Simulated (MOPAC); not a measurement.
# BPH$_{6}$: geometry relaxation (part 1 of 2)

System: BPH$_{6}$, SMILES [BH3-][PH3+].
Method: PM6, closed shell (MOPAC 23.2.5).

The atoms were displaced at random from an optimised geometry.

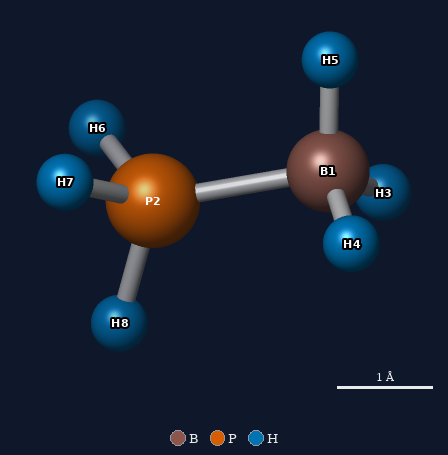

The structure as given in the input (ball-and-stick view, seen at a tilt; atoms are numbered from 1 in the order of the input). Bond lengths as drawn: B–H 1.20 to 1.22 Å, B–P 1.91 Å and H–P 1.38 to 1.42 Å.

**Input file (run.mop)**
```
PRECISE BONDS DISP GNORM=0.05 CYCLES=300 PM6 AUX(PRECISION=6) T=10M THREADS=1
PM6 optimise
[BH3-][PH3+]
B     -0.560149     0.222339    -0.898603
P      0.446105    -0.189847     0.671626
H     -1.687538     0.353456    -0.523397
H     -0.367733    -0.736085    -1.632970
H     -0.052171     1.247205    -1.296090
H      0.422520     0.756990     1.725830
H      1.806270    -0.391013     0.547081
H      0.079901    -1.343650     1.383515
```

Machine: 1 thread of AMD EPYC (Zen 3), 64 GiB of memory available, shared host.

Launch command:
```bash
mopac run.mop
```

**The program's output**
```
MOPAC v23.2.5
PM6 CALCULATION RESULTS

 *  PM6        - The PM6 Hamiltonian to be used
 *  PRECISE    - TIGHTER CRITERIA TO BE USED
 *  THREADS=1  - MULTI-THREADING NOT USED
 *  CYCLES=    - DO A MAXIMUM OF 300 STEPS
 *  GNORM      - EXIT WHEN GRADIENT NORM DROPS BELOW 0.050
 *  AUX        - OUTPUT AUXILIARY INFORMATION
 *  DISP       - PRINT DISPERSION AND HYDROGEN BOND ENERGIES
 *  BONDS      - FINAL BOND-ORDER MATRIX TO BE PRINTED
PRECISE BONDS DISP GNORM=0.05 CYCLES=300 PM6 AUX(PRECISION=6) T=10M THREADS=1
 PM6 optimise
 [BH3-][PH3+]
   ATOM   CHEMICAL          X               Y               Z
  NUMBER   SYMBOL      (ANGSTROMS)     (ANGSTROMS)     (ANGSTROMS)

     1       B         -0.56014900  *   0.22233900  *  -0.89860300  *
     2       P          0.44610500  *  -0.18984700  *   0.67162600  *
     3       H         -1.68753800  *   0.35345600  *  -0.52339700  *
     4       H         -0.36773300  *  -0.73608500  *  -1.63297000  *
     5       H         -0.05217100  *   1.24720500  *  -1.29609000  *
     6       H          0.42252000  *   0.75699000  *   1.72583000  *
     7       H          1.80627000  *  -0.39101300  *   0.54708100  *
     8       H          0.07990100  *  -1.34365000  *   1.38351500  *

          CARTESIAN COORDINATES

    NO.       ATOM           X           Y           Z

     1         B         -0.5601      0.2223     -0.8986
     2         P          0.4461     -0.1898      0.6716
     3         H         -1.6875      0.3535     -0.5234
     4         H         -0.3677     -0.7361     -1.6330
     5         H         -0.0522      1.2472     -1.2961
     6         H          0.4225      0.7570      1.7258
     7         H          1.8063     -0.3910      0.5471
     8         H          0.0799     -1.3437      1.3835

           Empirical Formula: H6 B P  =     8 atoms

      MOLECULAR POINT GROUP   :   Cs

      RHF CALCULATION, NO. OF DOUBLY OCCUPIED LEVELS = 7

          Geometry optimization using EF

          DIAGONAL MATRIX USED AS START HESSIAN
```

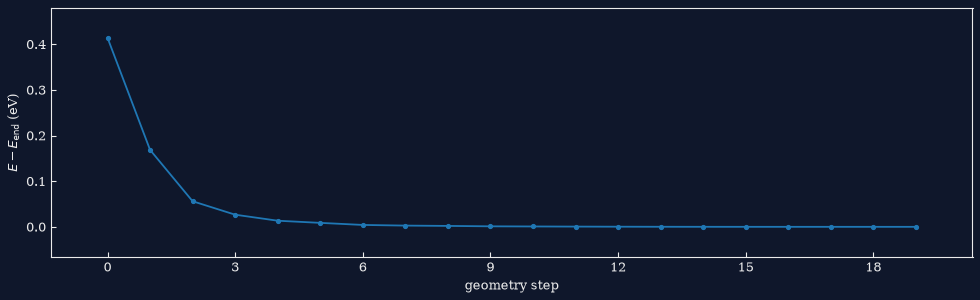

Progress of the relaxation, step by step (steps are counted from 0).

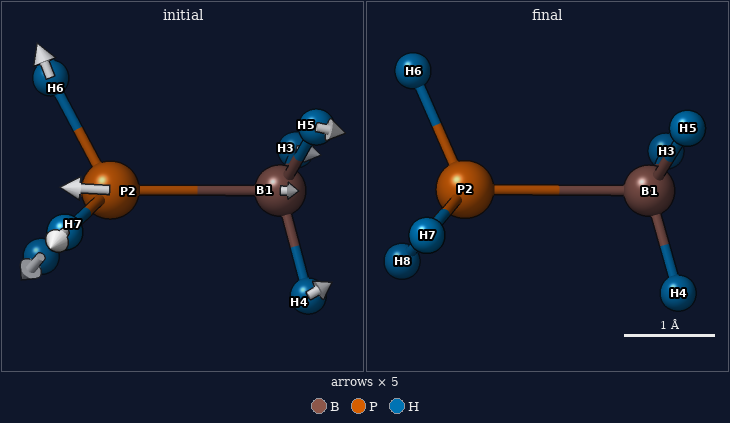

Before (left) and after (right) the relaxation, at one scale (ball-and-stick view, seen at a tilt). The white arrows give the displacements, magnified 5 times. The energy falls by 0.414 eV in 19 geometry steps. Largest force component: 2.2 eV/Å at the start, 0.001 eV/Å at the end. The atom that moves furthest after the best rigid fit is P2 (0.12 Å). Largest moves by element: P 0.12 Å, H 0.11 Å, B 0.04 Å. Distances before and after: B1–P2 1.910 → 2.067 Å, P2–H7 1.381 → 1.448 Å, P2–H8 1.404 → 1.448 Å, P2–H6 1.417 → 1.448 Å. Among the angles that change: B1–P2–H7 118.4° → 113.3°, H6–P2–H7 100.4° → 105.4°, H7–P2–H8 100.5° → 105.4°. (Atoms are counted from 1 in the order of the input.)

```
 CYCLE:     1 TIME:   0.008 TIME LEFT: 10.00M  GRAD.:    97.029 HEAT:  22.97251
 CYCLE:     2 TIME:   0.000 TIME LEFT: 10.00M  GRAD.:    79.541 HEAT:  17.30813
 CYCLE:     3 TIME:   0.008 TIME LEFT: 10.00M  GRAD.:    41.352 HEAT:  14.71337
 CYCLE:     4 TIME:   0.000 TIME LEFT: 10.00M  GRAD.:    29.516 HEAT:  14.03377
 CYCLE:     5 TIME:   0.008 TIME LEFT: 10.00M  GRAD.:    21.255 HEAT:  13.72955
 CYCLE:     6 TIME:   0.000 TIME LEFT: 10.00M  GRAD.:    17.870 HEAT:  13.62087
 CYCLE:     7 TIME:   0.008 TIME LEFT: 10.00M  GRAD.:     8.745 HEAT:  13.51605
 CYCLE:     8 TIME:   0.000 TIME LEFT: 10.00M  GRAD.:     2.929 HEAT:  13.48314
 CYCLE:     9 TIME:   0.008 TIME LEFT: 10.00M  GRAD.:     2.557 HEAT:  13.46658
 CYCLE:    10 TIME:   0.000 TIME LEFT: 10.00M  GRAD.:     2.629 HEAT:  13.44613
 CYCLE:    11 TIME:   0.008 TIME LEFT: 10.00M  GRAD.:     1.647 HEAT:  13.43919
 CYCLE:    12 TIME:   0.000 TIME LEFT: 10.00M  GRAD.:     1.679 HEAT:  13.43242
 CYCLE:    13 TIME:   0.000 TIME LEFT: 10.00M  GRAD.:     1.957 HEAT:  13.42724
 CYCLE:    14 TIME:   0.008 TIME LEFT: 10.00M  GRAD.:     1.569 HEAT:  13.42374
 CYCLE:    15 TIME:   0.000 TIME LEFT: 10.00M  GRAD.:     0.683 HEAT:  13.42198
 CYCLE:    16 TIME:   0.008 TIME LEFT: 10.00M  GRAD.:     0.510 HEAT:  13.42116
 CYCLE:    17 TIME:   0.000 TIME LEFT: 10.00M  GRAD.:     0.398 HEAT:  13.42085
 CYCLE:    18 TIME:   0.000 TIME LEFT: 10.00M  GRAD.:     0.132 HEAT:  13.42070
 CYCLE:    19 TIME:   0.008 TIME LEFT: 10.00M  GRAD.:     0.080 HEAT:  13.42067
 CYCLE:    20 TIME:   0.000 TIME LEFT: 10.00M  GRAD.:     0.049 HEAT:  13.42066

     GRADIENT =  0.04885 IS LESS THAN CUTOFF =  0.05000

 -------------------------------------------------------------------------------
 PRECISE BONDS DISP GNORM=0.05 CYCLES=300 PM6 AUX(PRECISION=6) T=10M THREADS=1
 PM6 optimise
 [BH3-][PH3+]

     GEOMETRY OPTIMISED USING EIGENVECTOR FOLLOWING (EF).
     SCF FIELD WAS ACHIEVED

                              PM6 CALCULATION

          FINAL HEAT OF FORMATION =         13.42066 KCAL/MOL =      56.15202 KJ/MOL

          TOTAL ENERGY            =      -6429.78954 KCAL/MOL = ELECTRONIC ENERGY + CORE-CORE REPULSION
          ENERGY OF ATOMS         =       6443.21020 KCAL/MOL
                              SUM =         13.42066 KCAL/MOL
          DISPERSION ENERGY       =          0.00000 KCAL/MOL
                              SUM =         13.42066 KCAL/MOL = FINAL HEAT OF FORMATION

          TOTAL ENERGY            =       -278.82206 EV
          ELECTRONIC ENERGY       =       -756.99333 EV
          CORE-CORE REPULSION     =        478.17127 EV
          COSMO AREA              =         91.60 SQUARE ANGSTROMS
          COSMO VOLUME            =         73.06 CUBIC ANGSTROMS

          GRADIENT NORM           =          0.04885          =       0.01727 PER ATOM
          IONIZATION POTENTIAL    =         10.618948 EV
          HOMO LUMO ENERGIES (EV) =        -10.619  1.628
          NO. OF FILLED LEVELS    =          7
          MOLECULAR WEIGHT        =         47.8312         POINT GROUP:  C3v

          MOLECULAR DIMENSIONS (Angstroms)

            Atom       Atom       Distance
            H     8    H     5     3.85788
            H     4    H     6     3.56790
            H     3    H     7     3.42983

          SCF CALCULATIONS        =         22

          WALL-CLOCK TIME         =      0.086 SECONDS
          COMPUTATION TIME        =      0.061 SECONDS

   ATOM   CHEMICAL          X               Y               Z
  NUMBER   SYMBOL      (ANGSTROMS)     (ANGSTROMS)     (ANGSTROMS)

     1       B         -0.58913151  *   0.23935435  *  -0.96218423  *
     2       P          0.48412379  *  -0.20750580  *   0.74728536  *
     3       H         -1.71863960  *   0.36369965  *  -0.60185748  *
     4       H         -0.42664078  *  -0.69155158  *  -1.68891227  *
     5       H         -0.11339620  *   1.25022016  *  -1.37813746  *
     6       H          0.40600660  *   0.82599853  *   1.75850481  *
     7       H          1.89824811  *  -0.39889674  *   0.50146329  *
     8       H          0.03982780  *  -1.42039885  *   1.40171152  *

                             CARTESIAN COORDINATES

   1    B       -0.589131507     0.239354348    -0.962184231
   2    P        0.484123793    -0.207505800     0.747285355
   3    H       -1.718639603     0.363699645    -0.601857483
   4    H       -0.426640778    -0.691551580    -1.688912269
   5    H       -0.113396199     1.250220157    -1.378137463
   6    H        0.406006597     0.825998529     1.758504807
   7    H        1.898248108    -0.398896742     0.501463293
   8    H        0.039827801    -1.420398850     1.401711520

           Empirical Formula: H6 B P  =     8 atoms

      MOLECULAR POINT GROUP   :   C3v

                  EIGENVALUES
 -23.07732 -18.28353 -16.05271 -16.05227 -11.49265 -10.61968 -10.61895   1.62786
   2.85242   3.03243   3.03264   5.29461   6.66120   6.66148 122.60710 122.60730
 123.29401 123.29414 123.38195

              NET ATOMIC CHARGES AND DIPOLE CONTRIBUTIONS

  ATOM NO.   TYPE          CHARGE      No. of ELECS.   s-Pop       p-Pop       d-Pop
    1          B          -0.905989        3.9060     1.13957     2.76642
    2          P           0.392917        4.6071     1.37727     3.20753     0.02228
    3          H           0.116722        0.8833     0.88328
    4          H           0.116720        0.8833     0.88328
    5          H           0.116765        0.8832     0.88324
    6          H           0.054286        0.9457     0.94571
    7          H           0.054284        0.9457     0.94572
    8          H           0.054296        0.9457     0.94570
 DIPOLE           X         Y         Z       TOTAL
 POINT-CHG.     2.822    -1.175     4.495     5.436
 HYBRID         0.583    -0.243     0.929     1.123
 SUM            3.405    -1.418     5.424     6.559

          ATOMIC ORBITAL ELECTRON POPULATIONS

     Atom    s        px        py        pz      x^2-y^2     xz        z^2       yz        xy
    1  B   1.13957   0.95109   1.05220   0.76312
    2  P   1.37727   1.05581   1.00902   1.14270   0.00580   0.00316   0.00424   0.00752   0.00156
    3  H   0.88328
    4  H   0.88328
    5  H   0.88324
    6  H   0.94571
    7  H   0.94572
    8  H   0.94570

          BONDING CONTRIBUTION OF EACH M.O.

  1.6261  1.8811  2.0476  2.0475  1.8632  2.0340  2.0340 -1.7707 -2.0087 -1.9304
 -1.9304 -1.9323 -1.9431 -1.9431 -0.0043 -0.0043 -0.0246 -0.0246 -0.0170

            (VALENCIES)   BOND ORDERS

     1  B     (3.792)     3  H 0.971     4  H 0.971     5  H 0.971     2  P 0.852

     2  P     (3.792)     6  H 0.972     7  H 0.972     8  H 0.972     1  B 0.852

     3  H     (0.986)     1  B 0.971

     4  H     (0.986)     1  B 0.971

     5  H     (0.986)     1  B 0.971

     6  H     (0.997)     2  P 0.972

     7  H     (0.997)     2  P 0.972

     8  H     (0.997)     2  P 0.972

 *                    *
 * JOB ENDED NORMALLY *
 *                    *

 TOTAL JOB TIME:             0.09 SECONDS

 == MOPAC DONE ==
```

**Trajectory as extended XYZ (Å, eV, eV/Å), 20 frames, from step=0 to step=19**
```
8
Properties=species:S:1:pos:R:3:forces:R:3 step=0 energy=0.99618
B    -0.5601    0.2223   -0.8986   -0.4750   0.2046  -1.9333
P     0.4461   -0.1898    0.6716    0.1066  -0.0615   1.9448
H    -1.6875    0.3535   -0.5234   -0.1732   0.0444  -0.3265
H    -0.3677   -0.7361   -1.6330   -0.3614   0.6577   0.1145
H    -0.0522    1.2472   -1.2961   -0.4152  -0.2494  -0.2488
H     0.4225    0.7570    1.7258   -0.2245   0.9654   0.5822
H     1.8063   -0.3910    0.5471    2.1831  -0.2544  -0.6195
H     0.0799   -1.3437    1.3835   -0.6405  -1.3066   0.4866
8
Properties=species:S:1:pos:R:3:forces:R:3 step=1 energy=0.75055
B    -0.5911    0.2380   -1.0168   -1.0357   0.7031   2.1474
P     0.4640   -0.1984    0.7461    0.2742  -0.1950  -0.5361
H    -1.6957    0.3534   -0.5149    0.3786  -0.0104  -0.7348
H    -0.3846   -0.7051   -1.6254    0.1047  -1.1238  -1.1219
H    -0.0708    1.2426   -1.3083    0.1409   0.5966  -0.5575
H     0.4252    0.7892    1.7649   -0.0405   0.6468   0.5191
H     1.8546   -0.3983    0.4556    0.4549  -0.0122   0.0076
H     0.0747   -1.3988    1.4063   -0.2770  -0.6051   0.2763
8
Properties=species:S:1:pos:R:3:forces:R:3 step=2 energy=0.63803
B    -0.6036    0.2488   -0.9854    0.9119  -0.7086  -0.1521
P     0.4681   -0.2012    0.7453    0.2986  -0.1635   0.5409
H    -1.6901    0.3514   -0.5653   -0.7363   0.1324  -0.0671
H    -0.3830   -0.7295   -1.6763   -0.2595   0.6200   0.2608
H    -0.0697    1.2515   -1.3464   -0.1619   0.0340  -0.1646
H     0.4217    0.8192    1.7928    0.0334  -0.2363  -0.3417
H     1.8773   -0.4012    0.4473   -0.1143   0.0657   0.1220
H     0.0654   -1.4280    1.4273    0.0280   0.2562  -0.1984
8
Properties=species:S:1:pos:R:3:forces:R:3 step=3 energy=0.60856
B    -0.5963    0.2382   -0.9704    0.6980   0.3130  -0.1877
P     0.4690   -0.2024    0.7524    0.3583  -0.1535  -0.3255
H    -1.7043    0.3592   -0.5811   -0.3724   0.0615  -0.0907
H    -0.3899   -0.7092   -1.6760   -0.1495   0.1769   0.0566
H    -0.0744    1.2603   -1.3704   -0.3666  -0.5002   0.1492
H     0.4220    0.8138    1.7674   -0.0105   0.2145   0.1938
H     1.8748   -0.3975    0.4467   -0.0483   0.0451   0.1062
H     0.0646   -1.4217    1.4046   -0.1091  -0.1572   0.0981
```
